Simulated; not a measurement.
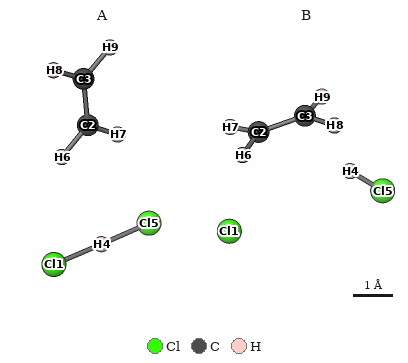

Two geometries of C2H5Cl2 (charge −1) (started from a transition state, displaced along its imaginary mode), drawn at one scale. One is the start of a relaxation, the other its converged end. The picture is a ball-and-stick view, seen at a tilt.

Method: RKS PBE0-D4/def2-TZVPD. Settings: force threshold 0.005 eV/Å; at most 200 steps.

### Which one is relaxed?

Structure A is the relaxed one. H8 moves most after the best rigid fit: 2.49 Å. Largest moves by element: H 2.49 Å, Cl 1.56 Å, C 1.18 Å. Some distances before and after: Cl1–H4 3.484 → 1.561 Å, Cl1–Cl5 4.104 → 3.125 Å, H4–Cl5 1.054 → 1.564 Å, C2–C3 1.268 → 1.325 Å. New bonds form: Cl1–H4 (3.48 → 1.56 Å). Among the angles between lasting bonds that change: H6–C2–H7 111.8° → 114.7°, H8–C3–H9 113.9° → 116.4°. The energy falls by 61.5 kcal/mol in 42 accepted moves (45 points after the start). The largest force component goes from 14 to 0.0019 eV/Å. The line search rejected the trial steps at points 11, 29, 30 of the run, counted from 0. The forces were under the threshold at step 37 (counted from 0), but the run went on from there.

The PBE0-D4/def2-TZVPD run behind this (9 atoms in its input) took 1.9 min (wall time) on 4 threads (processor not recorded). The program was a development build.
